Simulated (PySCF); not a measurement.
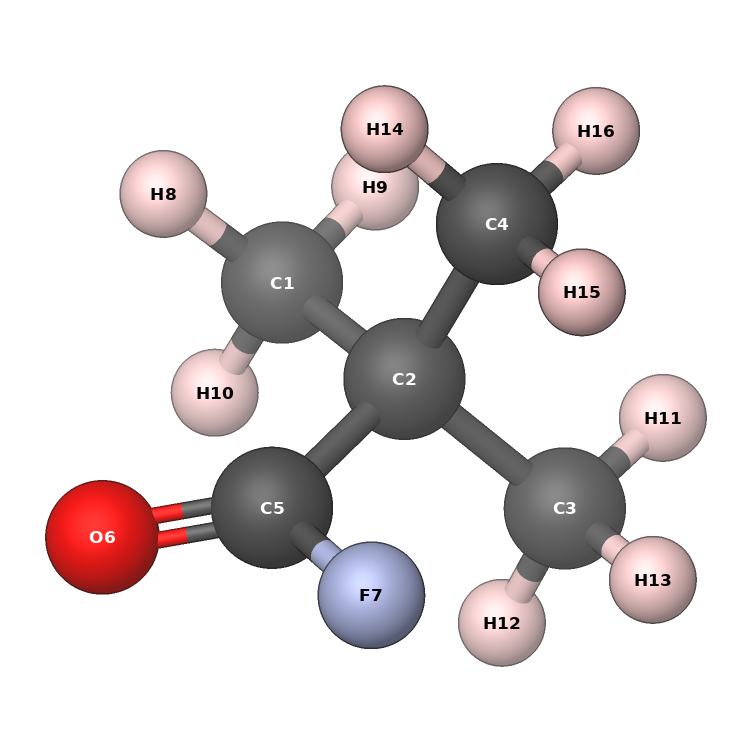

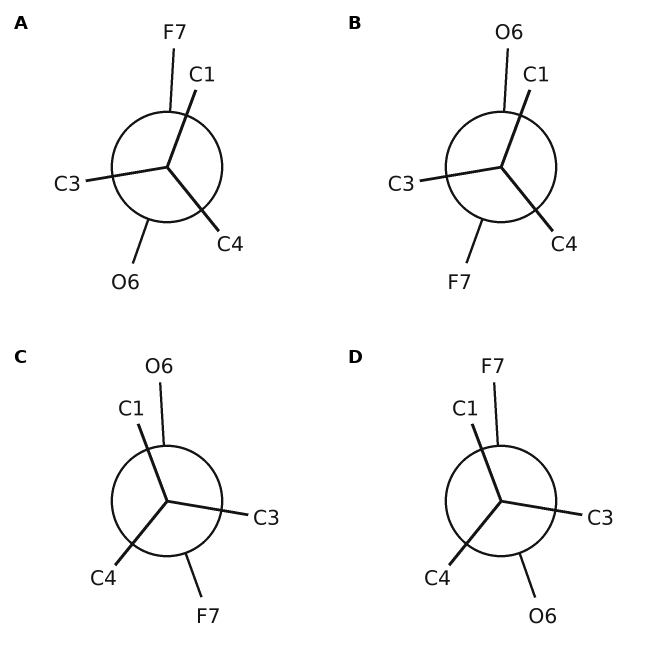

Depth is shown by fading: the farther an atom, the more it takes the colour of the background. Bonds that would overlap in a projection are set slightly apart. The geometry was computed by an optimisation with PBE0-D3(BJ)/def2-SVP. No frequency run is at hand to confirm it as a minimum.

Q: Which Newman projection shows the view along C2–C5, with C2 in front?

A: C. The torsion angle C1–C2–C5–F7 is −179°, antiperiplanar (anti).

Timing: the PBE0-D3(BJ)/def2-SVP geometry optimisation behind this (16 atoms in its input) took 74 s of wall time on one thread of Arm Neoverse V1, with a peak memory of 0.59 GiB. The host was shared with other jobs, which can slow a run.
